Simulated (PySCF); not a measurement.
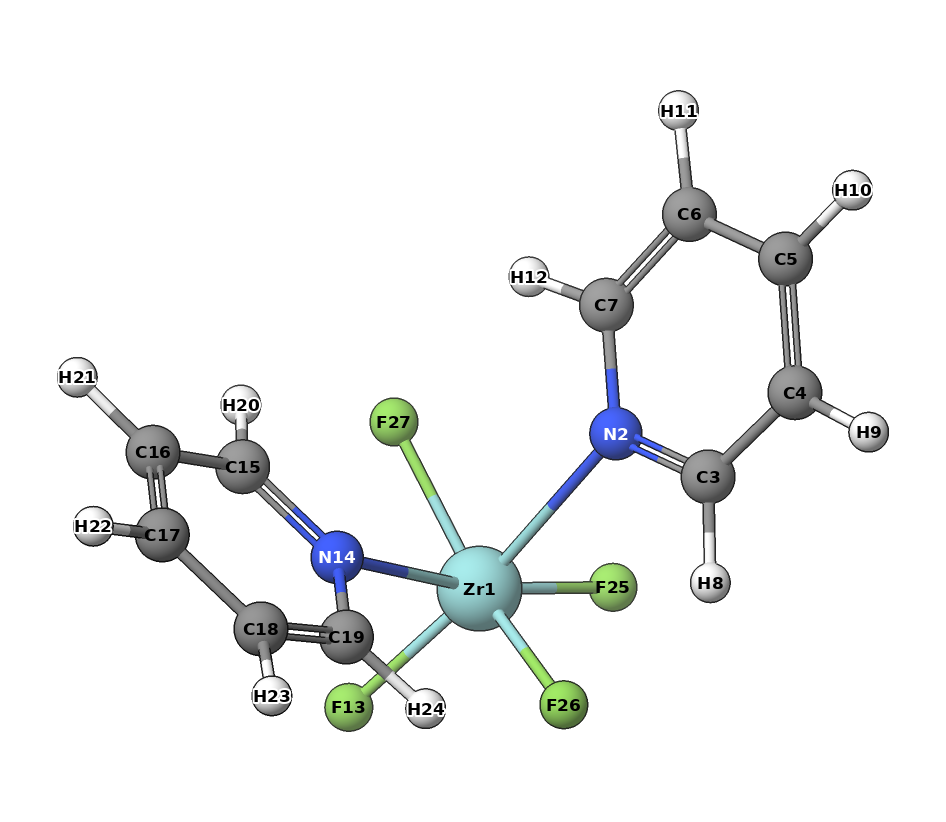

Numbered structure. Charge 0, singlet. The geometry was computed by an optimisation with PBE0-D3(BJ)/def2-SVP. No frequency run is at hand to confirm it as a minimum.

What are the angles Zr1–N2–C3, N2–Zr1–F26, N2–C7–H12, C3–N2–C7, C4–C3–H8, C4–C5–C6, C5–C4–H9, C5–C6–H11, C6–C7–H12, C7–C6–H11, F13–Zr1–F26, F26–Zr1–F27?

| angle | degrees |
| --- | --- |
| Zr1–N2–C3 | 120.4 |
| N2–Zr1–F26 | 78.7 |
| N2–C7–H12 | 115.4 |
| C3–N2–C7 | 119.2 |
| C4–C3–H8 | 122.4 |
| C4–C5–C6 | 118.8 |
| C5–C4–H9 | 121.5 |
| C5–C6–H11 | 121.4 |
| C6–C7–H12 | 122.4 |
| C7–C6–H11 | 119.8 |
| F13–Zr1–F26 | 98.9 |
| F26–Zr1–F27 | 150.5 |

Run time: the PBE0-D3(BJ)/def2-SVP geometry optimisation behind this (27 atoms in its input) took 13 min of wall time on 2 threads of AMD EPYC 9R45, with a peak memory of 2.9 GiB. The host was shared, so the time is rough.
